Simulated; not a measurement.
# Nudged elastic band, with input and output: C$_{2}$H$_{5}$AlBF (part 1 of 2)

- system: C$_{2}$H$_{5}$AlBF
- method: RKS PBE-D4/def2-SVP

The run did not end well. One setting was made poor on purpose. It belongs to a series of runs on one base structure; here: band between the two ends.

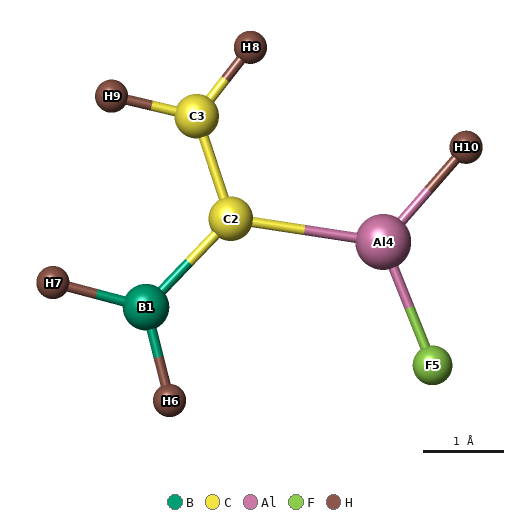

*The structure as given in the input (ball-and-stick view, seen on its broad side; atoms are numbered from 1 in the order of the input). Sticks mark near contacts.*

Bond lengths as drawn: Al–C 1.96 Å, Al–F 1.68 Å, Al–H 1.60 Å, B–C 1.56 Å, B–H 1.22 Å, C–C 1.37 Å and C–H 1.11 Å.

### Input file
```yaml
crystal:
  periodic: [false, false, false]
  atoms:
    - { symbol: B, position_ang: [-1.483413, -0.58516, -0.385339] }
    - { symbol: C, position_ang: [-0.052674, -0.158455, 0.05269] }
    - { symbol: C, position_ang: [0.66681, -1.034939, 0.815961] }
    - { symbol: Al, position_ang: [0.813382, 1.535391, -0.404649] }
    - { symbol: F, position_ang: [0.001842, 2.681574, -1.327923] }
    - { symbol: H, position_ang: [-2.194587, 0.139881, -1.057929] }
    - { symbol: H, position_ang: [-1.909607, -1.680328, -0.048671] }
    - { symbol: H, position_ang: [1.693896, -0.829549, 1.181282] }
    - { symbol: H, position_ang: [0.251389, -2.018314, 1.116625] }
    - { symbol: H, position_ang: [2.29596, 1.898799, 0.060754] }
basis:
  gaussian: { orbitals: def2-SVP }
hamiltonian:
  xc: pbe
  dispersion: d4
neb:
  order_check: false
  images: 2
  f_tol: 0.05
  max_iterations: 60
  climbing: false
  final_atoms:
    - { symbol: B, position_ang: [-1.45016663, -1.59162652, 0.17762759] }
    - { symbol: C, position_ang: [-0.23144474, -0.64650092, 0.37149986] }
    - { symbol: C, position_ang: [-0.01000985, 0.44078432, -0.43268052] }
    - { symbol: Al, position_ang: [1.53751534, 1.60664633, -0.13589946] }
    - { symbol: F, position_ang: [1.76715099, 2.94896357, -1.12065025] }
    - { symbol: H, position_ang: [-1.64584168, -2.54165761, 0.91315077] }
    - { symbol: H, position_ang: [-2.2272209, -1.36723815, -0.73431039] }
    - { symbol: H, position_ang: [-0.74906879, 0.61168203, -1.24150298] }
    - { symbol: H, position_ang: [0.49306994, -0.84236244, 1.18956124] }
    - { symbol: H, position_ang: [2.59901431, 1.33020938, 1.01600515] }
  initial_path:
    images:
      - { positions_ang: [[-1.483413, -0.58516, -0.385339], [-0.052674, -0.158455, 0.05269], [0.66681, -1.034939, 0.815961], [0.813382, 1.535391, -0.404649], [0.001842, 2.681574, -1.327923], [-2.194587, 0.139881, -1.057929], [-1.909607, -1.680328, -0.048671], [1.693896, -0.829549, 1.181282], [0.251389, -2.018314, 1.116625], [2.29596, 1.898799, 0.060754]] }
      - { positions_ang: [[-1.37846378, -0.69565615, -0.37667106], [0.03849808, -0.2922694, 0.05808653], [0.76737321, -1.18062852, 0.72513014], [0.84484228, 1.48789619, -0.36285536], [-0.16562511, 2.65819141, -1.24485214], [-2.09357979, 0.12062201, -0.97561341], [-1.83797941, -1.74251577, -0.11953971], [1.83245481, -0.93575342, 1.05205914], [-0.20771185, -1.33124042, 1.14608032], [2.28318957, 1.86025407, 0.10097656]] }
      - { positions_ang: [[-1.36738166, -1.03114499, -0.18901553], [-0.02109217, -0.45495138, 0.16435648], [0.54176659, -0.68872075, 0.3089163], [1.08622006, 1.51164796, -0.27327218], [0.42281122, 2.74732127, -1.17576123], [-1.91066468, -0.77322419, -0.31858683], [-1.94385071, -1.63815248, -0.34808618], [1.01813322, -0.45534307, 0.24446414], [-0.12715153, -0.93925656, 1.1703924], [2.38420767, 1.67072419, 0.41939361]] }
      - { positions_ang: [[-1.45016663, -1.59162652, 0.17762759], [-0.23144474, -0.64650092, 0.37149986], [-0.01000985, 0.44078432, -0.43268052], [1.53751534, 1.60664633, -0.13589946], [1.76715099, 2.94896357, -1.12065025], [-1.64584168, -2.54165761, 0.91315077], [-2.2272209, -1.36723815, -0.73431039], [-0.74906879, 0.61168203, -1.24150298], [0.49306994, -0.84236244, 1.18956124], [2.59901431, 1.33020938, 1.01600515]] }
```

Run on 2 threads of Intel Xeon (Sapphire Rapids), 16 GiB of memory available, shared host.

Command:
```bash
dft run input.yaml --threads 2 --pin off --max-ram 3072MiB --backend cpu --events-out ev --progress --plain --runs-dir out
```

### What the program printed
```
Engine: dft, x86_64-unknown-linux-gnu
Functional definition: PBE
  parameter kappa = 0.804
  parameter beta = 0.06672455060314922
  exchange = pbe_x(kappa = kappa, mu = beta*pi^2/3)
  correlation = pbe_c(beta = beta)
1101 factors; their error is unknown
mean field evaluation 1: about -12120.0381 eV, gradient 6.0e1 eV
mean field evaluation 2: about -12097.9839 eV, gradient 1.2e2 eV
mean field evaluation 4: about -12128.9318 eV, gradient 1.0e1 eV
mean field evaluation 8: about -12129.1589 eV, gradient 3.2e-1 eV
mean field evaluation 16: about -12129.1051 eV, gradient 3.0e-4 eV
mean field -12129.10509844 eV, -445.7363909648 hartree, gradient 1.2e-5 eV, S^2 0.000000; 0 other end points of the search recorded, 0 dependent functions left out
the calculation of the forces begins
reference -12129.10514039 eV, -445.7363925066 hartree; 22, 22 occupied and 77, 77 virtual orbitals, 1101 factors
1101 factors; their error is unknown
mean field evaluation 32: about -12129.1010 eV, gradient 1.4e-2 eV
mean field -12129.10104880 eV, -445.7362421434 hartree, gradient 1.5e-5 eV, S^2 0.000000; 0 other end points of the search recorded, 0 dependent functions left out
[... from here on the field's lines of each further geometry are left out, up to the last ...]
NEB iter   1: max|band force component| = 3.936e2 eV/Å  barrier→ = 121.7532 eV  barrier← = 121.7367 eV  Δτ_max = 0.2000 Å  (182 SCF iters)
NEB iter   2: max|band force component| = 1.620e2 eV/Å  barrier→ = 72.4490 eV  barrier← = 72.4326 eV  Δτ_max = 0.2000 Å  (124 SCF iters)
NEB iter   3: max|band force component| = 8.227e1 eV/Å  barrier→ = 36.8293 eV  barrier← = 36.8129 eV  Δτ_max = 0.2000 Å  (132 SCF iters)
NEB iter   4: max|band force component| = 4.157e1 eV/Å  barrier→ = 23.9725 eV  barrier← = 23.9561 eV  Δτ_max = 0.1866 Å  (93 SCF iters)
NEB iter   5: max|band force component| = 1.611e1 eV/Å  barrier→ = 16.1960 eV  barrier← = 16.1796 eV  Δτ_max = 0.1959 Å  (75 SCF iters)
NEB iter   6: max|band force component| = 1.051e1 eV/Å  barrier→ = 11.9676 eV  barrier← = 11.9511 eV  Δτ_max = 0.1963 Å  (76 SCF iters)
NEB iter   7: max|band force component| = 6.430e0 eV/Å  barrier→ = 8.8833 eV  barrier← = 8.8668 eV  Δτ_max = 0.1973 Å  (70 SCF iters)
NEB iter   8: max|band force component| = 3.447e0 eV/Å  barrier→ = 6.9847 eV  barrier← = 6.9683 eV  Δτ_max = 0.1983 Å  (69 SCF iters)
NEB iter   9: max|band force component| = 3.518e0 eV/Å  barrier→ = 5.7416 eV  barrier← = 5.7251 eV  Δτ_max = 0.0998 Å  (69 SCF iters)
NEB iter  10: max|band force component| = 3.285e0 eV/Å  barrier→ = 5.1032 eV  barrier← = 5.0868 eV  Δτ_max = 0.1012 Å  (61 SCF iters)
NEB iter  11: max|band force component| = 2.715e0 eV/Å  barrier→ = 4.5497 eV  barrier← = 4.5333 eV  Δτ_max = 0.0997 Å  (66 SCF iters)
NEB iter  12: max|band force component| = 1.918e0 eV/Å  barrier→ = 4.2029 eV  barrier← = 4.1865 eV  Δτ_max = 0.1019 Å  (61 SCF iters)
NEB iter  13: max|band force component| = 9.880e-1 eV/Å  barrier→ = 3.9391 eV  barrier← = 3.9227 eV  Δτ_max = 0.1022 Å  (60 SCF iters)
NEB iter  14: max|band force component| = 5.305e-1 eV/Å  barrier→ = 3.7247 eV  barrier← = 3.7083 eV  Δτ_max = 0.1009 Å  (60 SCF iters)
NEB iter  15: max|band force component| = 8.404e-1 eV/Å  barrier→ = 3.5430 eV  barrier← = 3.5266 eV  Δτ_max = 0.0987 Å  (60 SCF iters)
NEB iter  16: max|band force component| = 9.653e-1 eV/Å  barrier→ = 3.3747 eV  barrier← = 3.3583 eV  Δτ_max = 0.2000 Å  (59 SCF iters)
NEB iter  17: max|band force component| = 9.865e-1 eV/Å  barrier→ = 3.0916 eV  barrier← = 3.0752 eV  Δτ_max = 0.1963 Å  (74 SCF iters)
NEB iter  18: max|band force component| = 7.127e-1 eV/Å  barrier→ = 2.8758 eV  barrier← = 2.8594 eV  Δτ_max = 0.1977 Å  (65 SCF iters)
NEB iter  19: max|band force component| = 8.440e-1 eV/Å  barrier→ = 2.7137 eV  barrier← = 2.6972 eV  Δτ_max = 0.0998 Å  (62 SCF iters)
NEB iter  20: max|band force component| = 9.105e-1 eV/Å  barrier→ = 2.5870 eV  barrier← = 2.5706 eV  Δτ_max = 0.1014 Å  (62 SCF iters)
NEB iter  21: max|band force component| = 1.427e0 eV/Å  barrier→ = 2.3538 eV  barrier← = 2.3374 eV  Δτ_max = 0.0504 Å  (61 SCF iters)
NEB iter  22: max|band force component| = 1.444e0 eV/Å  barrier→ = 2.1932 eV  barrier← = 2.1767 eV  Δτ_max = 0.0496 Å  (61 SCF iters)
NEB iter  23: max|band force component| = 6.164e-1 eV/Å  barrier→ = 2.0672 eV  barrier← = 2.0508 eV  Δτ_max = 0.0996 Å  (61 SCF iters)
NEB iter  24: max|band force component| = 9.045e-1 eV/Å  barrier→ = 1.8430 eV  barrier← = 1.8266 eV  Δτ_max = 0.0495 Å  (64 SCF iters)
NEB iter  25: max|band force component| = 6.374e-1 eV/Å  barrier→ = 1.7372 eV  barrier← = 1.7208 eV  Δτ_max = 0.0985 Å  (60 SCF iters)
NEB iter  26: max|band force component| = 6.159e-1 eV/Å  barrier→ = 1.6040 eV  barrier← = 1.5875 eV  Δτ_max = 0.0990 Å  (59 SCF iters)
NEB iter  27: max|band force component| = 4.978e-1 eV/Å  barrier→ = 1.5258 eV  barrier← = 1.5094 eV  Δτ_max = 0.1982 Å  (59 SCF iters)
NEB iter  28: max|band force component| = 6.233e-1 eV/Å  barrier→ = 1.4504 eV  barrier← = 1.4340 eV  Δτ_max = 0.0998 Å  (58 SCF iters)
NEB iter  29: max|band force component| = 4.909e-1 eV/Å  barrier→ = 1.3749 eV  barrier← = 1.3585 eV  Δτ_max = 0.0994 Å  (59 SCF iters)
NEB iter  30: max|band force component| = 2.450e-1 eV/Å  barrier→ = 1.3582 eV  barrier← = 1.3418 eV  Δτ_max = 0.1999 Å  (57 SCF iters)
NEB iter  31: max|band force component| = 2.573e-1 eV/Å  barrier→ = 1.3675 eV  barrier← = 1.3511 eV  Δτ_max = 0.1004 Å  (58 SCF iters)
NEB iter  32: max|band force component| = 2.819e-1 eV/Å  barrier→ = 1.3511 eV  barrier← = 1.3346 eV  Δτ_max = 0.0495 Å  (56 SCF iters)
NEB iter  33: max|band force component| = 1.264e-1 eV/Å  barrier→ = 1.3287 eV  barrier← = 1.3123 eV  Δτ_max = 0.0995 Å  (59 SCF iters)
NEB iter  34: max|band force component| = 1.260e-1 eV/Å  barrier→ = 1.2990 eV  barrier← = 1.2826 eV  Δτ_max = 0.0997 Å  (57 SCF iters)
NEB iter  35: max|band force component| = 9.118e-2 eV/Å  barrier→ = 1.2663 eV  barrier← = 1.2499 eV  Δτ_max = 0.0996 Å  (58 SCF iters)
NEB iter  36: max|band force component| = 1.098e-1 eV/Å  barrier→ = 1.2364 eV  barrier← = 1.2200 eV  Δτ_max = 0.0996 Å  (59 SCF iters)
NEB iter  37: max|band force component| = 2.304e-1 eV/Å  barrier→ = 1.2133 eV  barrier← = 1.1969 eV  Δτ_max = 0.0500 Å  (58 SCF iters)
NEB iter  38: max|band force component| = 1.996e-1 eV/Å  barrier→ = 1.1955 eV  barrier← = 1.1791 eV  Δτ_max = 0.0497 Å  (57 SCF iters)
NEB iter  39: max|band force component| = 8.898e-2 eV/Å  barrier→ = 1.1813 eV  barrier← = 1.1649 eV  Δτ_max = 0.0995 Å  (57 SCF iters)
NEB iter  40: max|band force component| = 1.361e-1 eV/Å  barrier→ = 1.1572 eV  barrier← = 1.1408 eV  Δτ_max = 0.0497 Å  (59 SCF iters)
NEB iter  41: max|band force component| = 1.243e-1 eV/Å  barrier→ = 1.1453 eV  barrier← = 1.1289 eV  Δτ_max = 0.0497 Å  (61 SCF iters)
NEB iter  42: max|band force component| = 9.428e-2 eV/Å  barrier→ = 1.1318 eV  barrier← = 1.1154 eV  Δτ_max = 0.0999 Å  (60 SCF iters)
NEB iter  43: max|band force component| = 1.205e-1 eV/Å  barrier→ = 1.1064 eV  barrier← = 1.0900 eV  Δτ_max = 0.1000 Å  (60 SCF iters)
NEB iter  44: max|band force component| = 1.337e-1 eV/Å  barrier→ = 1.0824 eV  barrier← = 1.0660 eV  Δτ_max = 0.0999 Å  (59 SCF iters)
NEB iter  45: max|band force component| = 1.870e-1 eV/Å  barrier→ = 1.0587 eV  barrier← = 1.0423 eV  Δτ_max = 0.0498 Å  (59 SCF iters)
NEB iter  46: max|band force component| = 1.965e-1 eV/Å  barrier→ = 1.0496 eV  barrier← = 1.0331 eV  Δτ_max = 0.0499 Å  (61 SCF iters)
NEB iter  47: max|band force component| = 2.421e-1 eV/Å  barrier→ = 1.0369 eV  barrier← = 1.0205 eV  Δτ_max = 0.0249 Å  (59 SCF iters)
NEB iter  48: max|band force component| = 1.620e-1 eV/Å  barrier→ = 1.0296 eV  barrier← = 1.0132 eV  Δτ_max = 0.0248 Å  (61 SCF iters)
NEB iter  49: max|band force component| = 1.384e-1 eV/Å  barrier→ = 1.0239 eV  barrier← = 1.0075 eV  Δτ_max = 0.0248 Å  (61 SCF iters)
NEB iter  50: max|band force component| = 1.466e-1 eV/Å  barrier→ = 1.0177 eV  barrier← = 1.0013 eV  Δτ_max = 0.0248 Å  (61 SCF iters)
NEB iter  51: max|band force component| = 1.539e-1 eV/Å  barrier→ = 1.0111 eV  barrier← = 0.9947 eV  Δτ_max = 0.0248 Å  (61 SCF iters)
NEB iter  52: max|band force component| = 1.509e-1 eV/Å  barrier→ = 1.0049 eV  barrier← = 0.9884 eV  Δτ_max = 0.0248 Å  (61 SCF iters)
NEB iter  53: max|band force component| = 1.452e-1 eV/Å  barrier→ = 0.9989 eV  barrier← = 0.9824 eV  Δτ_max = 0.0498 Å  (61 SCF iters)
NEB iter  54: max|band force component| = 1.213e-1 eV/Å  barrier→ = 0.9877 eV  barrier← = 0.9712 eV  Δτ_max = 0.0999 Å  (60 SCF iters)
NEB iter  55: max|band force component| = 1.202e-1 eV/Å  barrier→ = 0.9640 eV  barrier← = 0.9476 eV  Δτ_max = 0.0498 Å  (58 SCF iters)
NEB iter  56: max|band force component| = 1.339e-1 eV/Å  barrier→ = 0.9529 eV  barrier← = 0.9365 eV  Δτ_max = 0.0248 Å  (59 SCF iters)
NEB iter  57: max|band force component| = 1.072e-1 eV/Å  barrier→ = 0.9473 eV  barrier← = 0.9309 eV  Δτ_max = 0.0248 Å  (61 SCF iters)
NEB iter  58: max|band force component| = 1.005e-1 eV/Å  barrier→ = 0.9401 eV  barrier← = 0.9236 eV  Δτ_max = 0.0248 Å  (61 SCF iters)
NEB iter  59: max|band force component| = 9.997e-2 eV/Å  barrier→ = 0.9346 eV  barrier← = 0.9181 eV  Δτ_max = 0.0248 Å  (61 SCF iters)
the calculation of the forces begins
reference -12129.32508656 eV, -445.7444753792 hartree; 22, 22 occupied and 77, 77 virtual orbitals, 1101 factors
these checks for a lower state are left out or cut short: starts, cluster_reference, orbital_swaps, neighbouring_geometries, increment
1101 factors; their error is unknown
mean field evaluation 960: about -12128.1880 eV, gradient 1.4e-5 eV
mean field -12128.18801518 eV, -445.7026887767 hartree, gradient 1.4e-5 eV, S^2 0.000000; 0 other end points of the search recorded, 0 dependent functions left out
the calculation of the forces begins
reference -12128.18805941 eV, -445.7026904020 hartree; 22, 22 occupied and 77, 77 virtual orbitals, 1101 factors
NEB iter  60: max|band force component| = 1.045e-1 eV/Å  barrier→ = 0.9282 eV  barrier← = 0.9118 eV  Δτ_max = 0.0248 Å  (61 SCF iters)
```

Time and hardware: the PBE-D4/def2-SVP path search behind this (10 atoms in its input) lasted 2.3 min of wall time on 2 threads of Intel Xeon Platinum 8488C (Sapphire Rapids). The machine was shared with other jobs. The program was a development build.
